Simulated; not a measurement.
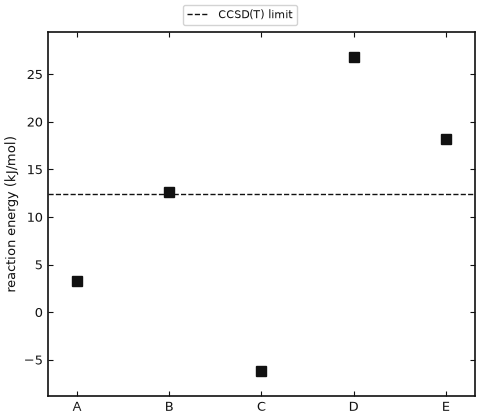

Electronic reaction energy of B₂H₃SeCl (ClBB[SeH]) + Si₂H₅Cl ([SiH3][SiH2]Cl) → BSi₂H₆Cl ([SiH3][SiH2]BCl) + BH₂SeCl (ClB[SeH]) (SMILES in brackets) at several levels (functionals in def2-TZVPP unless a basis is named), isolated molecules at PBE0-D4 triple-zeta geometries, minima by their frequencies, no zero-point or thermal terms. The line is frozen-core CCSD(T) at the basis limit (MP2 extrapolated from triple and quadruple zeta, plus CCSD(T) less MP2 in a smaller set). No dispersion term is added to PBE. The distance of CCSD/def2-SVP to the limit includes basis error.

Question: The letters stand for BHLYP-D4, CCSD/def2-SVP, HF/def2-TZVPP, PBE and ωB97M-V. Which is which?

Answer: A: PBE (3.3 kJ/mol); B: ωB97M-V (12.6 kJ/mol); C: CCSD/def2-SVP (−6.2 kJ/mol); D: HF/def2-TZVPP (26.8 kJ/mol); E: BHLYP-D4 (18.2 kJ/mol).

Known limits of this run: no scalar relativity up to krypton; outer-core shells are correlated without core-valence functions, which makes the correlated values less sure; one conformer of each flexible molecule.
